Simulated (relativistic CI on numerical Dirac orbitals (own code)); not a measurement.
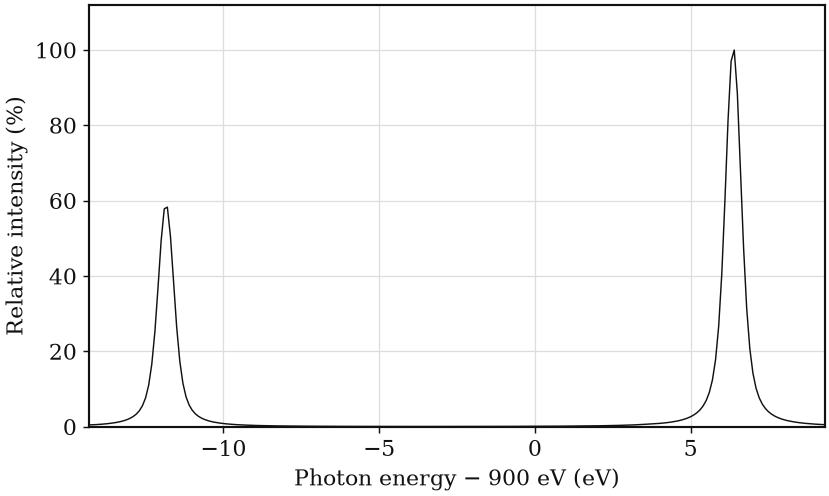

M₄,₅ X-ray absorption of Ce⁴⁺, [Xe], in a field of D3d symmetry with B20 = 2,090, B40 = −680, B43 = −2,770, B60 = −610, B63 = −800, B66 = −890 cm⁻¹ (Wybourne parameters). Multiplet model: relativistic Dirac–Coulomb–Breit theory, one configuration a step, Slater integrals scaled by 0.9, 300 K, Voigt broadening (Lorentzian 0.36 eV, Gaussian 0.4 eV full widths), computed with a radial Dirac CI code.

Q: Describe the spectrum.

A: The main maxima lie at 888.2 eV (58) and 906.4 eV (100), heights in % of the largest; the centroid is at 899.6 eV. The lower edge holds 0.37 of the intensity (branching ratio, edges parted at 896 eV), and the core spin-orbit splitting of the orbitals is 19.3 eV. The ground state has S = 0.00.

Known limits: free-ion energies, so absolute edge positions are off by a few eV from solids.
